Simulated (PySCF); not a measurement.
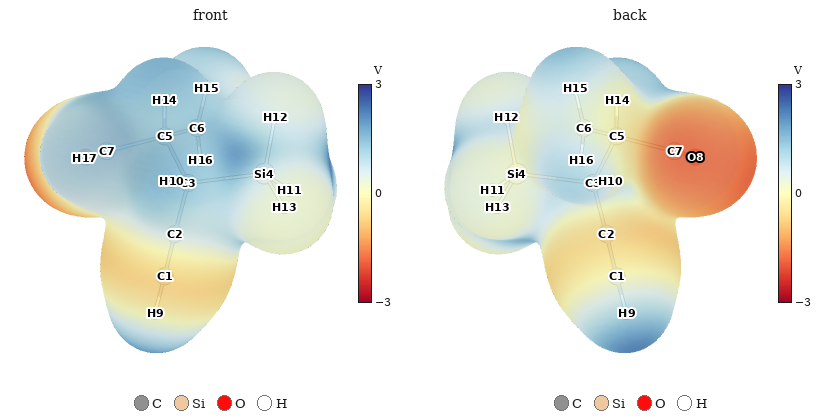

The picture shows: C₆H₉OSi (doublet). The electrostatic potential painted on the density surface at 0.004 e/bohr³, seen from the front and from behind; red is negative and blue positive.

Geometry: GFN2-xTB.

Method: UKS B3LYP, pcH-1 on C H O Si, non-relativistic, mean-field spin-orbit, GIAO (PySCF 2.14.0, density-fitted response routines).

```xyz
17

C    -0.2783    2.2623   -1.3278
C     0.1177    1.1816   -0.9957
C     0.5986   -0.1049   -0.5610
Si    1.9661    0.1085    0.7737
C    -0.5446   -0.9424    0.0799
C    -0.8167   -0.4626    1.4375
C    -1.7195   -0.8390   -0.8828
O    -2.8068   -0.4064   -0.6478
H    -0.6335    3.1997   -1.6354
H     0.9856   -0.6393   -1.4347
H     1.5874    1.1140    1.7580
H     2.1927   -1.2055    1.3750
H     3.1731    0.5399    0.0594
H    -0.2316   -1.9928    0.0902
H    -1.0089   -1.1539    2.2355
H    -1.1397    0.5542    1.5625
H    -1.4487   -1.2013   -1.8962
```

> Where is the surface potential most negative and most positive?

The most negative region (about −1.8 V, or −42 kcal/mol for a unit charge) lies over O8, the most positive (about +2.1 V, or +48 kcal/mol for a unit charge) over Si4 and H9. O8 is a likely acceptor of a hydrogen bond.

The PySCF run behind this (17 atoms in its input) took 2.1 min of wall time on one thread of Arm Neoverse V1, with a peak memory of 0.96 GiB. The host was shared, so the time is rough.
